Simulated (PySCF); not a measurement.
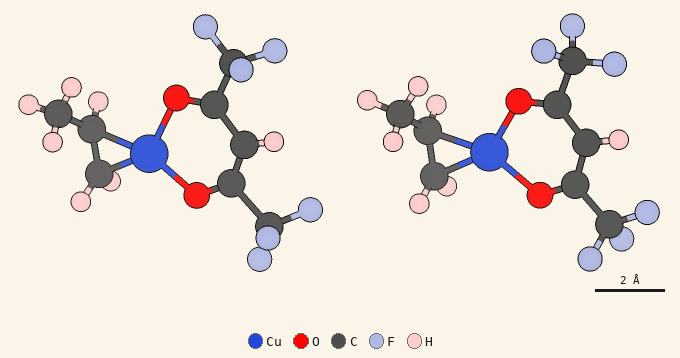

Two geometries of C8H7CuF6O2, drawn at one scale. One is the start of a relaxation, the other its converged end. The picture is a ball-and-stick view, seen from a free direction.

Computed with PySCF 2.14.0, density-fitted response routines, PBE0-D3(BJ)/def2-SVP geometry optimisation, gas phase. 

Q: Which one is relaxed?

A: The right one is the relaxed one. The start comes from GFN2-xTB. Its atoms were then displaced at random by about 0.03 Å. The energy falls by 1.631 eV in 29 geometry steps. An F atom moves most after the best rigid fit: 1.27 Å. By element the largest moves are F 1.27 Å, H 0.28 Å, C 0.16 Å, O 0.12 Å, Cu 0.04 Å. Among the contacts that change: C–C 1.697 → 1.537 Å, C–Cu 1.864 → 2.019 Å, C–H 0.988 → 1.101 Å, Cu–O 1.869 → 1.963 Å. Bond angles that change, for instance: Cu–C–H 111.0° → 103.5°, C–C–C 110.9° → 118.1°, Cu–O–C 115.8° → 122.8°. Among other motions, torsion angles change about C–C by about 55°, C–C by about 45°.

Time and hardware: the PBE0-D3(BJ)/def2-SVP geometry optimisation behind this (24 atoms in its input) took 36 min (wall time) on 2 threads of Intel Xeon Platinum 8259CL, with a peak memory of 2.5 GiB. The host was shared with other jobs.
